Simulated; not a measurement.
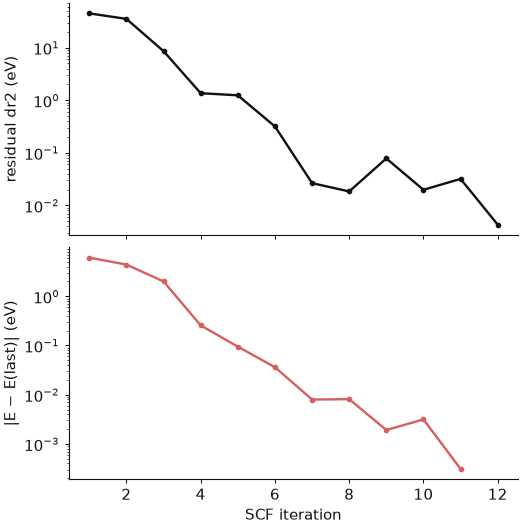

The plot shows the SCF iterations of a calculation: density residual dr2, distance of the Harris–Foulkes energy from its last value. dr2 is the charge part; the magnetisation has a residual of its own.

- system: LiBe2V3 (P4/mmm, 12 atoms in the cell)
- method: unnamed code, DFT PBE, scalar-relativistic, plane waves, PAW; cutoff 420 eV, 6×6×4 k-mesh, Gaussian smearing of 0.2 eV, collinear spins

Was self-consistency reached?

It did not finish: the time limit cut it off after 12 iterations. The residual goes from 40 at the first step to 4 × 10⁻³ at the last. The program keeps the magnetisation out of the quasi-Newton mixer until iteration 7 and then restarts the mixer with it.

Timing: the PBE single point behind this was stopped at its time limit after 1.9 min of wall time on one thread of Intel Xeon at 2.5 GHz (Skylake/Cascade Lake). Shared host; development build.
